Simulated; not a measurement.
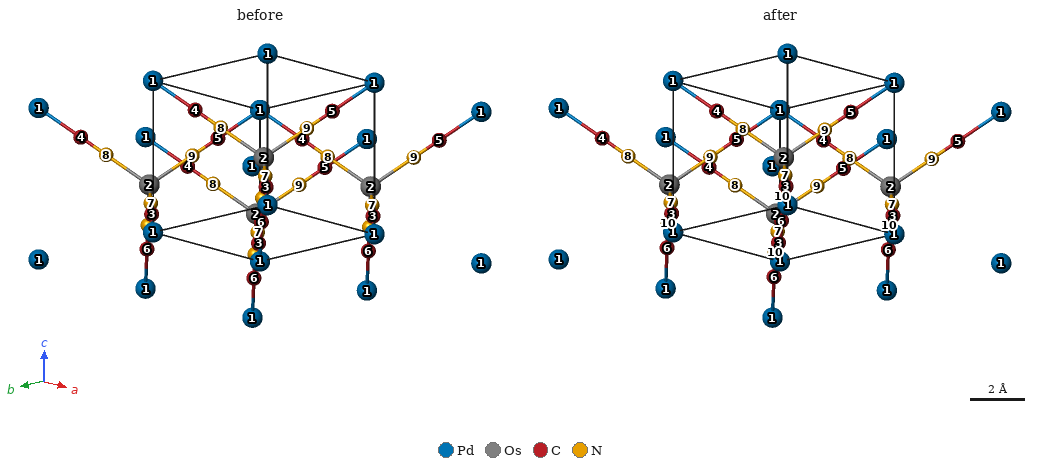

The structure of crystalline OsPdC$_{4}$N$_{4}$ (a generated structure, set up in P-43m) (coarse preliminary run) before (left) and after (right) a relaxation, at one scale.

Style: ball-and-stick. Shown: the cell of the calculation, repeated 2 × 2 × 1 with one cell outlined, from a free direction.

Method: DFT PBE, scalar-relativistic, plane waves, PAW.

Input file:
```yaml
crystal:
  lattice:
    - [5.88088984, 0.0, 0.0]
    - [0.0, 5.88088984, 0.0]
    - [0.0, 0.0, 5.88088984]
  atoms:
    - { symbol: Pd, position: [0.0, 0.0, 0.0] }
    - { symbol: Os, position: [0.5, 0.5, 0.5], spin: 1.0 }
    - { symbol: C, position: [0.19026114, 0.19026114, 0.19026114] }
    - { symbol: C, position: [0.19026114, 0.80973886, 0.80973886] }
    - { symbol: C, position: [0.80973886, 0.19026114, 0.80973886] }
    - { symbol: C, position: [0.80973886, 0.80973886, 0.19026114] }
    - { symbol: "N", position: [0.30512468, 0.30512468, 0.30512468] }
    - { symbol: "N", position: [0.30512468, 0.69487532, 0.69487532] }
    - { symbol: "N", position: [0.69487532, 0.30512468, 0.69487532] }
    - { symbol: "N", position: [0.69487532, 0.69487532, 0.30512468] }
basis:
  ecutwfc: 420
kpoints:
  mp_grid: { grid: [4, 4, 4] }
hamiltonian:
  xc: pbe
scf:
  occupations: { method: gaussian, width: 0.1 }
  lower_state_search: "off"
output:
  forces: true
  stress: true
  eigenvalues: true
  populations: true
magnetization:
  spin_polarized: true
relax:
  adjacent_minimum: "off"
  f_tol: 0.04
  max_steps: 70
  cell: { stress_tol: 0.4 }
```

Run as
```bash
dft run input.yaml --threads 1 --pin off --max-ram 2560MiB --backend cpu --events-out ev --progress --plain --runs-dir out
```

**Summarise the run.**

The largest moves relative to the cell, 0.093 Å, are those of N7, N8, N9 and N10. N8 goes along [1 −1 −1]. Largest moves by element: N 0.093 Å, C 0.063 Å. Os and Pd stay in place. Cell: a = b = c 5.881 → 5.877 Å (−0.1 %). Volume −0.2 %. Some distances before and after: Os2–N10 1.985 → 1.891 Å, Pd1–C3 1.938 → 2.000 Å, C3–N7 1.170 → 1.198 Å. The space group stays P-43m (No. 215). The energy falls by 0.604 eV per cell of the calculation in 3 accepted moves (4 points after the start). The largest force component goes from 2.4 to 0.028 eV/Å. Pressure: 1.54 GPa at the start and −0.05 GPa at the end. The SCF was repeated once at an unchanged geometry on a basis and grid sized afresh for the cell, which shifted the energy by 0.7 meV per cell of the calculation at most. The program noted that the starting moments weren't kept.

Time and hardware: the PBE cell relaxation behind this (10 atoms in its input) took 1.9 min of wall time on one thread of Arm Neoverse V1, with a peak memory of 0.52 GiB. The host was shared, so the time is rough. The program was a development build.
